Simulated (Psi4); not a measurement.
# C3H2N (SMILES [H]/[C]=C\C#N): U-r2SCAN/6-311+G(d,p) (Coulomb fitting set, sweep point 1)

Aim: the vertical ionisation energy of C3H2N at U-r2SCAN/6-311+G** (Coulomb fitting set, sweep point 1), from 2 runs. 

The calculation is run with Psi4 1.11.

2 further runs of the same task are left out: 2 that didn't finish.

## Step 1: The molecule

C3H2N: 6 atoms, total charge 0, spin state doublet. As SMILES, `[H]/[C]=C\C#N`. Geometry: relaxed at GFN2-xTB.

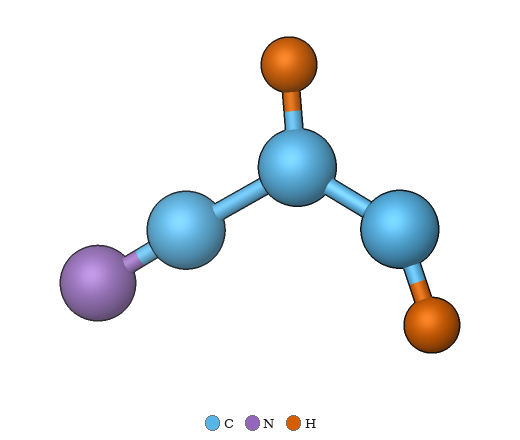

Viewed from a chosen angle; carbon blue, nitrogen purple, hydrogen orange.

## Step 2: A single-point energy at U-r2SCAN/6-311+G(d,p) (Coulomb fitting set, sweep point 1)

The input, calc.inp:

```
memory 1.6 GB

molecule {
  0 2
  C     -1.95403350     1.04307213    -1.05049875
  C     -0.23360794     0.74466548     0.67742902
  C      1.64432629    -1.17098769     0.50215692
  N      3.13214546    -2.73031410     0.31437484
  H     -2.48633156     0.19930941    -2.79894895
  H     -0.10249874     1.91427367     2.35548692
  units bohr
  symmetry c1
}

set {
  basis 6-311+G**
  reference uks
  puream true
  scf_type df
  dft_radial_points 99
  dft_spherical_points 590
  df_basis_scf def2-universal-jfit
  maxiter 150
}

energy("r2scan")
```

The run is started by

```
$ psi4 calc.inp calc.out -n 1
```

calc.out:

```text
[...]
  Running in c1 symmetry.
[...]
  Nuclear repulsion =   84.373554910344112
[...]
  Multiplicity = 2
[...]
  Nalpha       = 14
  Nbeta        = 13
[...]
    Number of basis functions: 100
[...]
   @DF-UKS iter   1:  -169.78720439864736   -4.46480e-01   7.69660e-03 ADIIS/DIIS
[...]
   @DF-UKS iter  12:  -170.08770419364572   -2.87128e-08   4.50657e-07 DIIS
[...]
   @S^2 Observed:                7.708386601E-01
[...]
    Orbital Energies [Eh]
    ---------------------
    Alpha Occupied:
       1A    -14.169101     2A    -10.111883     3A    -10.103977
       4A    -10.087334     5A     -0.894843     6A     -0.808171
       7A     -0.633812     8A     -0.528540     9A     -0.468741
      10A     -0.373469    11A     -0.346141    12A     -0.328717
      13A     -0.291096    14A     -0.267949
    Alpha Virtual:
      15A     -0.098277    16A     -0.007430    17A      0.020603
      18A      0.033851    19A      0.059943    20A      0.060538
      21A      0.072704    22A      0.092497    23A      0.100239
      24A      0.114805    25A      0.118457    26A      0.129547
[...]
  @DF-UKS Final Energy:  -170.08770419364572
   => Energetics <=
    Nuclear Repulsion Energy =             84.3735549103441116
    One-Electron Energy =                -394.9603209687257390
    Two-Electron Energy =                 164.2364097849804807
    DFT Exchange-Correlation Energy =     -23.7373479202445878
    Empirical Dispersion Energy =           0.0000000000000000
    VV10 Nonlocal Energy =                  0.0000000000000000
    Total Energy =                       -170.0877041936457204
[...]
 Multipole Moments:
 ------------------------------------------------------------------------------------
     Multipole            Electronic (a.u.)      Nuclear  (a.u.)        Total (a.u.)
 ------------------------------------------------------------------------------------
 L = 1.  Multiply by 2.5417464519 to convert [e a0] to [Debye]
 Dipole X            :          0.9912793           -1.9505093           -0.9592299
 Dipole Y            :         -0.7449896            1.5993096            0.8543200
 Dipole Z            :          0.2523001           -0.3253029           -0.0730028
 Magnitude           :                                                    1.2865901
[...]
```

It took 35 s on 1 thread of AMD EPYC 9R45 (Zen 5), shared host; peak memory 1.3 GiB.

## Step 3: The singlet cation at the same level

The input, c3h2n.dat:

```
memory 1600 mb

molecule {
  1 1
  C     -1.95403350     1.04307213    -1.05049875
  C     -0.23360794     0.74466548     0.67742902
  C      1.64432629    -1.17098769     0.50215692
  N      3.13214546    -2.73031410     0.31437484
  H     -2.48633156     0.19930941    -2.79894895
  H     -0.10249874     1.91427367     2.35548692
  units bohr
  symmetry c1
}

set puream true
set scf_type df
set dft_radial_points 99
set dft_spherical_points 590
set df_basis_scf def2-universal-jfit

energy('r2scan/6-311+G**')
```

The run is started by

```
$ psi4 -i c3h2n.dat -o c3h2n.out -n 1
```

c3h2n.out:

```text
[...]
  Running in c1 symmetry.
[...]
  Nuclear repulsion =   84.373554910344112
[...]
  Multiplicity = 1
[...]
  Nalpha       = 13
  Nbeta        = 13
[...]
    Number of basis functions: 100
[...]
   @DF-RKS iter   1:  -169.41013663335374   -6.94118e-02   7.34853e-03 DIIS/ADIIS
[...]
   @DF-RKS iter  11:  -169.69124346701659   -7.26567e-09   8.43988e-08 DIIS
[...]
    Orbital Energies [Eh]
    ---------------------
    Doubly Occupied:
       1A    -14.426380     2A    -10.464764     3A    -10.396022
       4A    -10.341486     5A     -1.142217     6A     -1.088895
       7A     -0.904560     8A     -0.808814     9A     -0.741858
      10A     -0.631763    11A     -0.575664    12A     -0.563752
      13A     -0.548793
[...]
  @DF-RKS Final Energy:  -169.69124346701659
   => Energetics <=
    Nuclear Repulsion Energy =             84.3735549103441116
    One-Electron Energy =                -387.6036039065144791
    Two-Electron Energy =                 156.8941502491089182
    DFT Exchange-Correlation Energy =     -23.3553447199551698
    Empirical Dispersion Energy =           0.0000000000000000
    VV10 Nonlocal Energy =                  0.0000000000000000
    Total Energy =                       -169.6912434670165908
[...]
 Multipole Moments:
 ------------------------------------------------------------------------------------
     Multipole            Electronic (a.u.)      Nuclear  (a.u.)        Total (a.u.)
 ------------------------------------------------------------------------------------
 L = 1.  Multiply by 2.5417464519 to convert [e a0] to [Debye]
 Dipole X            :         -0.0866080           -1.9505093           -2.0371173
 Dipole Y            :         -0.0054449            1.5993096            1.5938646
 Dipole Z            :         -0.1140115           -0.3253029           -0.4393144
 Magnitude           :                                                    2.6235946
[...]
```

Run time: 19 s. Hardware: 1 thread of AMD EPYC 9R45 (Zen 5), shared host; peak memory 1.3 GiB.

## Step 4: What came out

At U-r2SCAN/6-311+G** (Coulomb fitting set, sweep point 1):

| quantity | value |
| --- | --- |
| doublet C3H2N: total energy | -170.08770 Eh |
| doublet C3H2N: dipole moment | 3.27 D |
| doublet C3H2N: HOMO energy (highest over α and β) | -7.29 eV |
| doublet C3H2N: LUMO energy (lowest over α and β) | -3.54 eV |
| doublet C3H2N: ⟨S²⟩ | 0.771 |
| singlet cation: total energy | -169.69124 Eh |
| singlet cation: HOMO energy | -14.93 eV |
| singlet cation: LUMO energy | -13.73 eV |
| singlet cation: HOMO–LUMO gap | 1.20 eV |
| vertical ionisation energy (to the singlet cation) | 10.788 eV |

In words: Removing an electron at fixed nuclei costs 10.79 eV (1041 kJ/mol). Only the singlet of the ionised species was computed; a triplet could lie lower.
